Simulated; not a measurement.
# Ta3Cd: one candidate structure, part 2 of 4

Aim: relax Ta3Cd from this start, Ni3Sn (D0_19) type (P6_3/mmc, No. 194), and see where it ends.

DFT PBE, scalar-relativistic, plane waves, PAW. The steps go on from the part before.

### 3 Rough relaxation on the coarse mesh

input.yaml

```yaml
crystal:
  lattice:
    - [5.9968226717, 0.0, 0.0]
    - [-2.9984113359, 5.1934007757, 0.0]
    - [0.0, 0.0, 4.8133754577]
  atoms:
    - { symbol: Ta, position: [0.833, 0.666, 0.25] }
    - { symbol: Ta, position: [0.167, 0.833, 0.75] }
    - { symbol: Ta, position: [0.334, 0.167, 0.25] }
    - { symbol: Ta, position: [0.167, 0.334, 0.75] }
    - { symbol: Ta, position: [0.833, 0.167, 0.25] }
    - { symbol: Ta, position: [0.666, 0.833, 0.75] }
    - { symbol: Cd, position: [0.3333333333, 0.6666666667, 0.25] }
    - { symbol: Cd, position: [0.6666666667, 0.3333333333, 0.75] }
basis:
  ecutwfc: 420
kpoints:
  mp_grid: { grid: [3, 3, 4] }
hamiltonian:
  xc: pbe
scf:
  occupations: { method: gaussian, width: 0.1 }
  lower_state_search: "off"
output:
  forces: true
  stress: true
  eigenvalues: true
relax:
  adjacent_minimum: "off"
  f_tol: 0.04
  max_steps: 70
  cell: { stress_tol: 0.4 }
```

The run is started by

```bash
dft run input.yaml --threads 1 --pin off --max-ram 2560MiB --backend cpu --events-out ev --progress --plain --runs-dir out
```

The log of the run:

```text
Warning: RAYON_NUM_THREADS=1 ignored (pool sized by the plan → 1); use --threads N
Engine: dft, x86_64-unknown-linux-gnu
Pseudopotentials: kind: paw
Pseudopotential: Ta, paw, valence charge 13, recommended cutoff 420 eV (normal), Ta.paw
Pseudopotential: Cd, paw, valence charge 20, recommended cutoff 420 eV (normal), Cd.paw
Functional definition: PBE
  parameter kappa = 0.804
  parameter beta = 0.06672455060314922
  exchange = pbe_x(kappa = kappa, mu = beta*pi^2/3)
  correlation = pbe_c(beta = beta)
Crystal: 8 atoms, lattice volume = 149.907 Å³
Basis set: ecut = 420 eV, 2879 PW (Γ), exchange–correlation on 90×90×72 points (8 copies of the dense FFT grid, shifted against one another)
Bands: 71, of which v1, the nominal top of the filled ones, is band 59 counted from 1 (58 counted from 0)
Symmetry: 24 space group operations
Space group: P63/mmc (ITA 194), of the structure as read, at distance tolerance 5.3e-5 Å
k-points: 9 of 36
Non-local potential: Ta, projectors of the file, l = 0: 3, l = 1: 2, l = 2: 2, l = 3: 1
Non-local potential: Cd, projectors of the file, l = 0: 3, l = 1: 2, l = 2: 2, l = 3: 1
PAW form: soft (Blöchl's): semilocal exchange-correlation on the pseudo side does not see the compensation charge
PAW one-centre angular grid: Ta, 590 points (default); XC on 64 Gauss nodes
PAW one-centre angular grid: Cd, 590 points (default); XC on 64 Gauss nodes
Initial density: superposition of atomic densities (neutral atoms: chi_scale 0, normalization atom), corrected by the library's trained network
Initial wavefunctions: pseudopotential atomic-orbital guess
Functional: x = pbe(κ = 0.804, μ = 0.2195149727645171), c = pbe(β = 0.06672455060314922)
SCF iter   1: F=—  HF=-76099.992228 eV  |F-HF|=—  |Δ(HF+E_count)|=         —  Δρ=4.30e-3  dr2=2.64e-2  ethr=1.77e-3  ⟨swp⟩=4.9  Hψ=2052  notcnv=0
preconditioner: auto → Kerker (q_TF=auto, 2.622 Å⁻¹)  [metal: Δε(μ)=0.025 eV  Ē_g=6.597 eV  σ=0.100 eV  W_gap=0.14  n_scr=46 (ndim 8)  ℏωp=22.3 eV  f_vac=0.000  D(μ)=11.93/eV (n_scr^D=136)]
SCF iter   2: F=—  HF=-76099.989573 eV  |F-HF|=—  |Δ(HF+E_count)|=   2.66e-3  Δρ=2.54e-3  dr2=1.01e-2  ethr=2.24e-5  ⟨swp⟩=2.0  Hψ=815  notcnv=0
SCF iter   3: F=—  HF=-76099.987349 eV  |F-HF|=—  |Δ(HF+E_count)|=   2.22e-3  Δρ=3.99e-4  dr2=2.08e-4  ethr=8.53e-6  ⟨swp⟩=2.0  Hψ=750  notcnv=0
SCF iter   4: F=—  HF=-76099.987303 eV  |F-HF|=—  |Δ(HF+E_count)|=   4.56e-5  Δρ=9.42e-5  dr2=1.23e-5  ethr=1.76e-7  ⟨swp⟩=2.1  Hψ=874  notcnv=0
SCF iter   5: F=—  HF=-76099.987481 eV  |F-HF|=—  |Δ(HF+E_count)|=   1.77e-4  Δρ=2.85e-5  dr2=1.33e-6  ethr=1.04e-8  ⟨swp⟩=2.0  Hψ=1027  notcnv=0
SCF iter   6: F=—  HF=-76099.987481 eV  |F-HF|=—  |Δ(HF+E_count)|=   2.13e-7  Δρ=1.11e-5  dr2=1.51e-7  ethr=1.13e-9  ⟨swp⟩=2.0  Hψ=1057  notcnv=0
SCF iter   7: F=-76099.987481 eV  HF=-76099.987481 eV  |F-HF|=2.04e-9  |Δ(HF+E_count)|=   3.28e-8  Δρ=1.84e-6  dr2=4.41e-9  ethr=8.47e-11  ⟨swp⟩=8.9  Hψ=2372  notcnv=0
SCF 1 converged in 7 iterations: F = -76099.987481 eV  dr2 = 4.41e-9
relax step   1: F+E_penalty+E_count = -76099.98748059 eV  Δ(F+E_penalty+E_count) = +0.000e0 eV  max|allowed force component| = 7.549e-1 eV/Å  Δτ_max = 0.0000 Å  P = -0.953 GPa  Ω = 149.907 Å³  (7 SCF iters, dr2 threshold 1.00e-7 eV, accepted)
Crystal: 8 atoms, lattice volume = 145.963 Å³
Basis set: ecut = 420 eV, 2849 PW (Γ), exchange–correlation on 90×90×72 points (8 copies of the dense FFT grid, shifted against one another)
Initial density: handed on by an earlier stage of this run
Initial wavefunctions: those handed on with the density
SCF iter   1: F=—  HF=-76100.461576 eV  |F-HF|=—  |Δ(HF+E_count)|=         —  Δρ=3.04e-2  dr2=4.76e0  ethr=3.10e-3  ⟨swp⟩=7.6  Hψ=2279  notcnv=0
preconditioner: auto → Kerker (q_TF=auto, 2.633 Å⁻¹)  [metal: Δε(μ)=0.042 eV  Ē_g=6.709 eV  σ=0.100 eV  W_gap=0.23  n_scr=46 (ndim 8)  ℏωp=22.6 eV  f_vac=0.000  D(μ)=10.00/eV (n_scr^D=118)]
SCF iter   2: F=—  HF=-76099.866595 eV  |F-HF|=—  |Δ(HF+E_count)|=   5.95e-1  Δρ=1.77e-2  dr2=1.71e0  ethr=3.10e-3  ⟨swp⟩=1.6  Hψ=763  notcnv=0  defer=29
preconditioner: auto → Resta (q_TF=auto, 2.633 Å⁻¹)  ε∞=12.1  [insulator: Δε(μ)=0.142 eV  Ē_g=6.771 eV  σ=0.100 eV  W_gap=0.56  n_scr=46 (ndim 8)  ℏωp=22.6 eV  f_vac=0.000  D(μ)=9.11/eV (n_scr^D=94)  ε∞_Penn≈12.1]
SCF iter   3: F=—  HF=-76099.527073 eV  |F-HF|=—  |Δ(HF+E_count)|=   3.40e-1  Δρ=2.08e-3  dr2=7.96e-3  ethr=1.45e-3  ⟨swp⟩=2.6  Hψ=812  notcnv=0  defer=51
SCF iter   4: F=—  HF=-76099.525857 eV  |F-HF|=—  |Δ(HF+E_count)|=   1.22e-3  Δρ=6.93e-4  dr2=6.70e-4  ethr=6.75e-6  ⟨swp⟩=2.3  Hψ=1043  notcnv=0  defer=39
SCF iter   5: F=—  HF=-76099.525870 eV  |F-HF|=—  |Δ(HF+E_count)|=   1.33e-5  Δρ=2.00e-4  dr2=3.89e-5  ethr=5.68e-7  ⟨swp⟩=2.0  Hψ=1043  notcnv=0  defer=39
SCF iter   6: F=—  HF=-76099.525858 eV  |F-HF|=—  |Δ(HF+E_count)|=   1.15e-5  Δρ=4.73e-5  dr2=2.51e-6  ethr=3.30e-8  ⟨swp⟩=2.0  Hψ=1026  notcnv=0  defer=39
SCF iter   7: F=-76099.525858 eV  HF=-76099.525858 eV  |F-HF|=1.55e-8  |Δ(HF+E_count)|=   1.90e-7  Δρ=8.83e-6  dr2=8.10e-8  ethr=6.78e-10  ⟨swp⟩=10.7  Hψ=2636  notcnv=0
the search or the solves at the SCF's close seem to have found levels that the self-consistency loop had missed (the run counts 1). By its estimate they hold under 1e-12 electrons; where the run keeps them, the occupations were computed again with them
SCF 2 converged in 7 iterations: F = -76099.525858 eV  dr2 = 8.10e-8
relax step   2: F+E_penalty+E_count = -76099.52585818 eV  Δ(F+E_penalty+E_count) = +4.616e-1 eV  max|allowed force component| = 2.149e0 eV/Å  Δτ_max = 0.1601 Å  P = +9.756 GPa  Ω = 145.963 Å³  energy of the carried Pulay correction = +1.503e-3 eV  (7 SCF iters, dr2 threshold 8.00e-7 eV, rejected (line search))
Crystal: 8 atoms, lattice volume = 150.861 Å³
Basis set: ecut = 420 eV, 2909 PW (Γ), exchange–correlation on 90×90×72 points (8 copies of the dense FFT grid, shifted against one another)
iter 1 solved again at ethr=2.04e-3 eV; its pass at ethr=3.10e-3 eV (dr2=2.40e0 eV) is discarded
SCF iter   1: F=—  HF=-76100.655178 eV  |F-HF|=—  |Δ(HF+E_count)|=         —  Δρ=2.12e-2  dr2=2.41e0  ethr=2.04e-3  ⟨swp⟩=1.1  Hψ=2882  notcnv=0
preconditioner: auto → Kerker (q_TF=auto, 2.619 Å⁻¹)  [metal: Δε(μ)=0.082 eV  Ē_g=6.811 eV  σ=0.100 eV  W_gap=0.39  n_scr=46 (ndim 8)  ℏωp=22.2 eV  f_vac=0.000  D(μ)=9.41/eV (n_scr^D=94)]
SCF iter   2: F=—  HF=-76100.358412 eV  |F-HF|=—  |Δ(HF+E_count)|=   2.97e-1  Δρ=1.26e-2  dr2=9.53e-1  ethr=2.04e-3  ⟨swp⟩=1.9  Hψ=661  notcnv=0
preconditioner: auto → Resta (q_TF=auto, 2.619 Å⁻¹)  ε∞=11.9  [insulator: Δε(μ)=0.148 eV  Ē_g=6.739 eV  σ=0.100 eV  W_gap=0.54  n_scr=46 (ndim 8)  ℏωp=22.2 eV  f_vac=0.000  D(μ)=8.78/eV (n_scr^D=82)  ε∞_Penn≈11.9]
SCF iter   3: F=—  HF=-76100.154589 eV  |F-HF|=—  |Δ(HF+E_count)|=   2.04e-1  Δρ=1.64e-3  dr2=6.04e-3  ethr=8.08e-4  ⟨swp⟩=2.9  Hψ=951  notcnv=0  defer=11
SCF iter   4: F=—  HF=-76100.153629 eV  |F-HF|=—  |Δ(HF+E_count)|=   9.60e-4  Δρ=6.56e-4  dr2=4.21e-4  ethr=5.12e-6  ⟨swp⟩=2.0  Hψ=968  notcnv=0  defer=11
SCF iter   5: F=—  HF=-76100.153525 eV  |F-HF|=—  |Δ(HF+E_count)|=   1.04e-4  Δρ=1.40e-4  dr2=2.94e-5  ethr=3.57e-7  ⟨swp⟩=2.0  Hψ=961  notcnv=0  defer=11
SCF iter   6: F=—  HF=-76100.153519 eV  |F-HF|=—  |Δ(HF+E_count)|=   6.01e-6  Δρ=2.96e-5  dr2=1.06e-6  ethr=2.49e-8  ⟨swp⟩=2.0  Hψ=1060  notcnv=0  defer=11
SCF iter   7: F=—  HF=-76100.153667 eV  |F-HF|=—  |Δ(HF+E_count)|=   1.48e-4  Δρ=4.04e-6  dr2=1.66e-8  ethr=8.98e-10  ⟨swp⟩=2.0  Hψ=839  notcnv=0  defer=11
SCF iter   8: F=-76100.153667 eV  HF=-76100.153667 eV  |F-HF|=2.76e-10  |Δ(HF+E_count)|=   2.56e-9  Δρ=5.91e-7  dr2=6.05e-10  ethr=4.34e-12  ⟨swp⟩=9.4  Hψ=2715  notcnv=0
the search or the solves at the SCF's close seem to have found levels that the self-consistency loop had missed (the run counts 1). By its estimate they hold under 1e-12 electrons; where the run keeps them, the occupations were computed again with them
SCF 3 converged in 8 iterations: F = -76100.153667 eV  dr2 = 6.05e-10
relax step   3: F+E_penalty+E_count = -76100.15366735 eV  Δ(F+E_penalty+E_count) = -1.662e-1 eV  max|allowed force component| = 3.005e-1 eV/Å  Δτ_max = 0.0471 Å  P = -1.371 GPa  Ω = 150.861 Å³  energy of the carried Pulay correction = -3.573e-4 eV  (8 SCF iters, accepted)
[... 11 lines left out ...]
relax step   4: F+E_penalty+E_count = -76100.17576574 eV  Δ(F+E_penalty+E_count) = -2.210e-2 eV  max|allowed force component| = 6.854e-2 eV/Å  Δτ_max = 0.0220 Å  P = +0.528 GPa  Ω = 149.640 Å³  energy of the carried Pulay correction = +1.007e-4 eV  (6 SCF iters, dr2 threshold 8.00e-7 eV, accepted)
[... 12 lines left out ...]
relax step   5: F+E_penalty+E_count = -76100.17701345 eV  Δ(F+E_penalty+E_count) = -1.248e-3 eV  max|allowed force component| = 1.275e-3 eV/Å  Δτ_max = 0.0033 Å  P = -0.097 GPa  Ω = 150.117 Å³  energy of the carried Pulay correction = -7.879e-5 eV  (6 SCF iters, dr2 threshold 8.00e-7 eV, accepted)
Basis set: ecut = 420 eV, 2909 PW (Γ), exchange–correlation on 80×80×72 points (8 copies of the dense FFT grid, shifted against one another)
Initial wavefunctions: pseudopotential atomic-orbital guess (no wavefunctions were taken with the density)
iter 1 solved again at ethr=4.39e-8 eV; its pass at ethr=3.10e-3 eV (dr2=5.18e-5 eV) is discarded
SCF iter   1: F=—  HF=-76100.177263 eV  |F-HF|=—  |Δ(HF+E_count)|=         —  Δρ=8.39e-5  dr2=3.82e-7  ethr=4.39e-8  ⟨swp⟩=4.0  Hψ=3700  notcnv=0
preconditioner: auto → Resta (q_TF=auto, 2.621 Å⁻¹)  ε∞=12.2  [insulator: Δε(μ)=0.121 eV  Ē_g=6.650 eV  σ=0.100 eV  W_gap=0.59  n_scr=46 (ndim 8)  ℏωp=22.3 eV  f_vac=0.000  D(μ)=8.40/eV (n_scr^D=70)  ε∞_Penn≈12.2]
SCF iter   2: F=—  HF=-76100.177288 eV  |F-HF|=—  |Δ(HF+E_count)|=   2.50e-5  Δρ=4.28e-5  dr2=1.02e-7  ethr=3.23e-10  ⟨swp⟩=2.0  Hψ=977  notcnv=0
iter 3 did not close the SCF: its close was put off for the readings that it lacked (scf_convergence_deferred on its scf_iter line)
SCF iter   3: F=-76100.177294 eV  HF=-76100.177294 eV  |F-HF|=4.37e-10  |Δ(HF+E_count)|=   5.27e-6  Δρ=8.95e-7  dr2=3.12e-10  ethr=8.61e-11  ⟨swp⟩=2.4  Hψ=1045  notcnv=0
iter 4 did not close the SCF: its close was put off for the readings that it lacked (scf_convergence_deferred on its scf_iter line)
SCF iter   4: F=-76100.177294 eV  HF=-76100.177294 eV  |F-HF|=1.16e-10  |Δ(HF+E_count)|=  4.80e-10  Δρ=2.99e-7  dr2=3.63e-11  ethr=1.00e-12  ⟨swp⟩=2.1  Hψ=883  notcnv=0
iter 5 did not close the SCF: its close was put off for the readings that it lacked (scf_convergence_deferred on its scf_iter line)
SCF iter   5: F=-76100.177294 eV  HF=-76100.177294 eV  |F-HF|=1.46e-11  |Δ(HF+E_count)|=  1.16e-10  Δρ=4.89e-8  dr2=2.48e-12  ethr=1.00e-12  ⟨swp⟩=1.0  Hψ=639  notcnv=0
iter 6 did not close the SCF: its close was put off for the readings that it lacked (scf_convergence_deferred on its scf_iter line)
SCF iter   6: F=-76100.177294 eV  HF=-76100.177294 eV  |F-HF|=2.91e-11  |Δ(HF+E_count)|=  1.46e-11  Δρ=1.17e-8  dr2=2.01e-13  ethr=1.00e-12  ⟨swp⟩=1.0  Hψ=639  notcnv=0
SCF iter   7: F=-76100.177294 eV  HF=-76100.177294 eV  |F-HF|=4.37e-11  |Δ(HF+E_count)|=    0.00e0  Δρ=2.12e-9  dr2=7.83e-15  ethr=1.00e-12  ⟨swp⟩=1.0  Hψ=1314  notcnv=0
SCF 6 converged in 7 iterations: F = -76100.177294 eV  dr2 = 7.83e-15
relax step   6: F+E_penalty+E_count = -76100.17729367 eV  Δ(F+E_penalty+E_count) = -2.802e-4 eV  max|allowed force component| = 1.257e-3 eV/Å  Δτ_max = 0.0000 Å  P = -0.096 GPa  Ω = 150.117 Å³  stress off target by 1.06e-1 GPa  SCF on the basis re-selected at this cell (its energy is not comparable with the rows above)  (7 SCF iters)
basis re-selected at this cell: Δ(F+E_penalty+E_count) = -2.802e-4 eV, ΔP = +0.000 GPa vs the last step (what re-selecting the basis moved, of the pressure what is left beyond the Pulay correction that the steps carried, after the strain that the cell walked since its last selection, with what the two solves' SCF thresholds leave and, on support functions, any second-order correction that the steps lacked; it is no measure of the basis error at this ecutwfc). The dense FFT grid was sized anew with the basis: this SCF ran on 40×40×36 points, the steps before it on 45×45×36, so part of this shift can come from that change (see relax.cell in the input reference). This SCF's stress stands 1.06e-1 GPa from its target on what of the cell is left free (relax.cell.stress_tol is 4.00e-1 GPa) and its largest allowed force component is 1.26e-3 eV/Å (relax.f_tol is 4.00e-2 eV/Å): within both
SCF converged after 7 iterations
Free energy (F): -76100.177294 eV
Harris-Foulkes:  -76100.177294 eV  (|F-HF|=4.37e-11)
Internal energy: -76100.135274 eV  (E = F + TS)
E sigma→0 (E₀):  -76100.156284 eV
Entropy (-TS):   -0.042020 eV (-5.253 meV/atom)
Fermi energy:    17.890552 eV
--- Per-component energies (eV) ---
  E_band       = -1357.752324
  E_kinetic    = 3199.486172
  E_local      = -9365.006928  (includes V_loc(G=0)·N_el)
  E_nonlocal   = 148.770754
  E_hartree    = 4035.655124
  E_xc         = -1664.847663
  E_vxc        = -1668.698339  (∫ρ·V_xc dr)
  E_paw        = -58537.546598  (= ΣΔE_a)
  E_vpaw       = -1743.615259  (= ΣTr[D̂ρ^β])
  E_aug_tail   = 0.001025  (compensation charges beyond the density's cutoff)
  E_ewald      = -13916.647160
  E_smearing   = -0.042020  (= −TS)
  E_closure    = 0.000000  (closes the sum)
  Σ components = -76100.177294   (vs F -76100.177294, Δ=0.00e0)
--- Forces (eV/Å), atoms counted from 1 ---
  atom   1  Ta     0.00000000    -0.00125659     0.00000000
  atom   2  Ta     0.00108824    -0.00062829     0.00000000
  atom   3  Ta     0.00108824     0.00062829     0.00000000
  atom   4  Ta    -0.00000000     0.00125659     0.00000000
  atom   5  Ta    -0.00108824     0.00062829     0.00000000
  atom   6  Ta    -0.00108824    -0.00062829     0.00000000
  atom   7  Cd    -0.00000000    -0.00000000     0.00000000
  atom   8  Cd     0.00000000     0.00000000     0.00000000
  max |Σ_I F_I| component: 1.05e-18 eV/Å
--- Stress (GPa, compression-positive) ---
       -0.091134      -0.000000       0.000000
       -0.000000      -0.091134       0.000000
        0.000000       0.000000      -0.106494
  P = ⅓ Tr σ = -0.0963 GPa (-0.963 kbar)
--- Band table (eV; the first three rows and the last of 9) ---
  k-point 0: bands = ["-84.6864", "-84.6864", "-49.7615", "-49.6946", "-49.6946", "-49.6931", "-49.6610", "-49.6610", "-45.7258", "-45.7255", "-45.7232", "-45.7232", "-45.7229", "-45.7229", "-16.7243", "-16.6755", "-16.5457", "-16.4512", "-16.4512", "-16.3959", "-16.3959", "-16.3852", "-16.3852", "-16.1681", "-16.0091", "-16.0091", "-15.9278", "-15.8957", "-15.8817", "-15.8817", "-15.8793", "-15.8793", "9.0913", "9.1253", "9.1253", "9.1757", "9.1757", "9.1999", "9.1999", "9.2138", "9.3651", "9.4177", "9.4177", "12.7561", "14.2766", "14.5515", "14.6565", "14.7720", "14.7720", "15.6941", "15.6941", "16.2917", "16.2917", "16.7117", "16.7117", "17.1243", "17.4115", "17.6458", "18.0287", "18.0785", "18.0785", "18.3938", "18.3938", "20.7300", "20.7300", "20.9810", "20.9810", "21.0604", "21.0604", "21.1423", "21.6541"]
  k-point 1: bands = ["-84.6864", "-84.6864", "-49.7515", "-49.7032", "-49.6897", "-49.6897", "-49.6659", "-49.6659", "-45.7257", "-45.7255", "-45.7231", "-45.7231", "-45.7230", "-45.7230", "-16.7144", "-16.6768", "-16.5610", "-16.5610", "-16.4704", "-16.4704", "-16.4603", "-16.2065", "-16.2065", "-16.1337", "-15.9981", "-15.9981", "-15.9980", "-15.9638", "-15.8845", "-15.8845", "-15.8766", "-15.8766", "9.0722", "9.0722", "9.1221", "9.1271", "9.1271", "9.2181", "9.3005", "9.3005", "9.3820", "9.3820", "9.9407", "12.4035", "13.8781", "13.9205", "15.0257", "15.0257", "15.3070", "15.5617", "15.5617", "16.2403", "16.2403", "16.4482", "16.8031", "16.8031", "17.2196", "18.0963", "18.0963", "18.5697", "18.6100", "18.6100", "18.7371", "20.3172", "20.3172", "20.4672", "20.5616", "20.5616", "21.2780", "21.2780", "21.4409"]
  k-point 2: bands = ["-84.6864", "-84.6864", "-49.7275", "-49.7275", "-49.6778", "-49.6778", "-49.6778", "-49.6778", "-45.7255", "-45.7255", "-45.7231", "-45.7231", "-45.7231", "-45.7231", "-16.6928", "-16.6928", "-16.5688", "-16.5688", "-16.5688", "-16.5688", "-16.2360", "-16.2360", "-16.0495", "-16.0495", "-16.0422", "-16.0422", "-16.0422", "-16.0422", "-15.8849", "-15.8849", "-15.8849", "-15.8849", "9.0819", "9.0819", "9.0819", "9.0819", "9.1881", "9.1881", "9.3405", "9.3405", "9.3405", "9.3405", "11.4001", "11.4001", "13.1857", "13.1857", "15.3122", "15.3122", "15.3122", "15.3122", "16.3331", "16.3331", "16.6879", "16.6879", "16.6879", "16.6879", "17.8093", "17.8093", "18.2133", "18.2133", "18.2133", "18.2133", "20.1110", "20.1110", "20.2268", "20.2268", "20.2268", "20.2268", "20.8715", "20.8715", "21.5303"]
  k-point 8: bands = ["-84.6864", "-84.6864", "-49.7135", "-49.7135", "-49.6920", "-49.6920", "-49.6778", "-49.6778", "-45.7255", "-45.7255", "-45.7230", "-45.7230", "-45.7230", "-45.7230", "-16.5381", "-16.5381", "-16.5254", "-16.5254", "-16.5107", "-16.5107", "-16.1906", "-16.1906", "-16.1414", "-16.1414", "-16.1125", "-16.1125", "-16.0454", "-16.0454", "-15.9836", "-15.9836", "-15.9527", "-15.9527", "9.2420", "9.2420", "9.2647", "9.2647", "9.3065", "9.3065", "9.3066", "9.3066", "9.3248", "9.3248", "12.9494", "12.9494", "13.3097", "13.3097", "13.9582", "13.9582", "15.3438", "15.3438", "16.0958", "16.0958", "16.4956", "16.4956", "16.6442", "16.6442", "17.0201", "17.0201", "17.5747", "17.5747", "18.5788", "18.5788", "18.8250", "18.8250", "20.1845", "20.1845", "20.2150", "20.2150", "21.0883", "21.0883", "21.3053"]
--- Relaxed structure (5 steps of the walk, 4 accepted, 1 SCFs on fresh bases) ---
  F+E_penalty+E_count = -76100.17729367 eV   max|allowed force component| = 1.257e-3 eV/Å   (the final SCF, on the basis selected at the relaxed cell)
  cell:  # Å, volume = 150.1170 Å³
    - [5.960229864348954, 2.869144135449361e-11, 0.0]
    - [-2.9801149321993243, 5.161710474906528, 0.0]
    - [0.0, 0.0, 4.879476571563393]
  atoms:
    - { symbol: Ta, position: [0.8393277500300582, 0.6786555000601165, 0.25] }
    - { symbol: Ta, position: [0.16067224996994184, 0.8393277500300583, 0.7499999999999999] }
    - { symbol: Ta, position: [0.32134449993988357, 0.16067224996994173, 0.25] }
    - { symbol: Ta, position: [0.16067224996994178, 0.3213444999398835, 0.7499999999999999] }
    - { symbol: Ta, position: [0.8393277500300582, 0.16067224996994178, 0.25] }
    - { symbol: Ta, position: [0.6786555000601167, 0.8393277500300583, 0.7499999999999999] }
    - { symbol: Cd, position: [0.33333333333333337, 0.6666666666666669, 0.25] }
    - { symbol: Cd, position: [0.6666666666666667, 0.3333333333333333, 0.7499999999999999] }
```

It took 46 s on 1 thread of Intel Xeon Platinum 8488C (Sapphire Rapids), shared host; peak memory 0.49 GiB.

The steps of the relaxation:

```
step  E - E(step 1) (eV/cell)  largest force component (eV/Å)  pressure (GPa)  volume (Å³)
   1                   0.0000                          0.7549           -0.95       149.91
   2                   0.4616                          2.1492            9.76       145.96
   3                  -0.1662                          0.3005           -1.37       150.86
   4                  -0.1883                          0.0685            0.53       149.64
   5                  -0.1895                          0.0013           -0.10       150.12
   6                  -0.1898                          0.0013           -0.10       150.12
```

Step 1 is the start. Step 6 repeats the geometry before it on a plane-wave basis chosen anew for that cell, so its energy need not be comparable with the rows above. Step 2 was tried and not accepted.

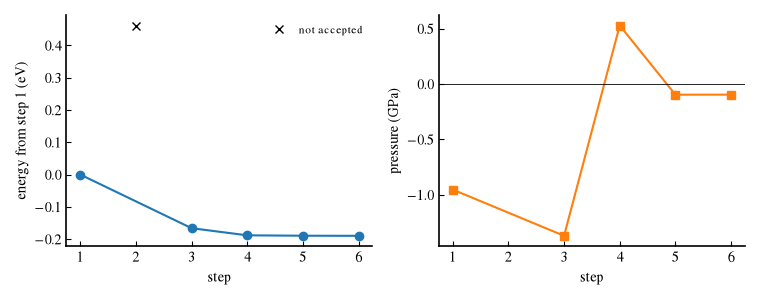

Energy and pressure along the relaxation.

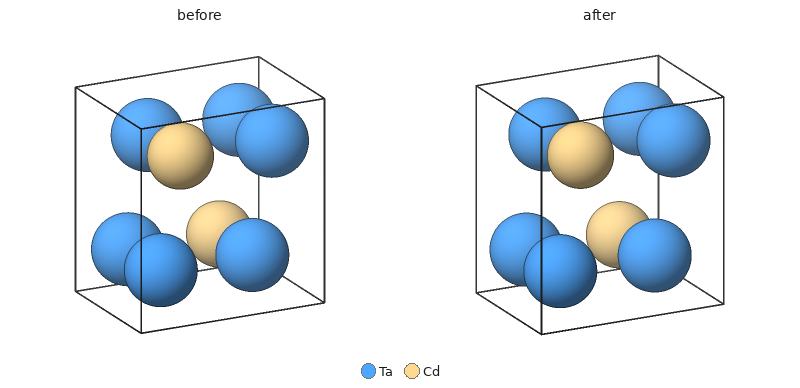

The structure before (left) and after (right) the relaxation, drawn at the same scale. The change is too small to see at this scale.

|  | before | after | change |
| --- | --- | --- | --- |
| a (Å) | 5.997 | 5.960 | -0.6 % |
| b (Å) | 5.997 | 5.960 | -0.6 % |
| c (Å) | 4.813 | 4.879 | +1.4 % |
| volume (Å³/atom) | 18.74 | 18.76 | +0.1 % |
| shortest distance (Å) | 2.963 | 2.873 | -3.0 % |
| space group (0.01 Å) | P6_3/mmc | P6_3/mmc | same |

Forces and stress were held to the start's 24 operations: a distortion of lower symmetry was not tested.

(Continued in part 3 of 4.)
